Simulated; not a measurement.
# States across Pd/AlN/Re

The density of states of Pd/AlN/Re, layer by layer along the current (PBE). Dotted lines bound the barrier, the dashed one is the Fermi level; the scale's end colour stands for higher values too. The parts are Pd fcc (111), AlN rock salt (111) and Re hcp (0001). To fit on one net, parts of the stack are strained in the plane by up to 3.2 %. Spin–orbit coupling is left out. The barrier's end planes leave it with Al₄N₅ in the cell rather than whole units of AlN. The stack stands between vacuum, so its outermost layers are free surfaces.

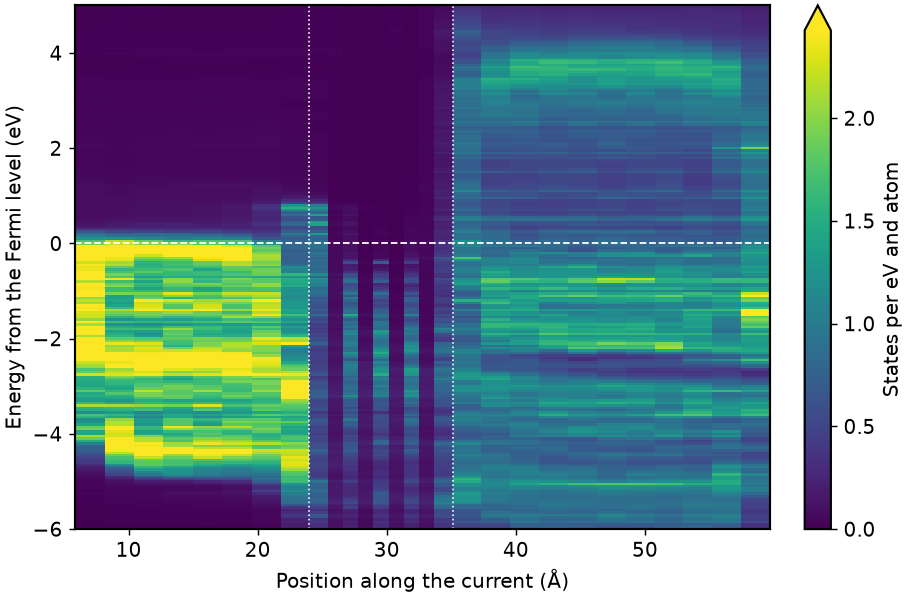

Within 0.15 eV of the Fermi level the layers inside the left electrode have 1.3 to 2.4 states per eV and atom and those inside the right one about 0.77; the barrier's first layer has 0.87 (N), its last one 0.31 (N), and those between them 0.0061 to 0.048 (Al) and 0.026 to 0.099 (N). States of a metal reach a little way into an insulator beside it; here few of them are left in the middle.

Unless a measurement is named, the values are calculated.

Measured cost: 3.2 min on 4 threads of Arm Neoverse V1, shared host (SCF, transmission and DOS, PBE, Al4Re11Pd8N5, 28 atoms, k-mesh 12×12×1, cutoff 420 eV).
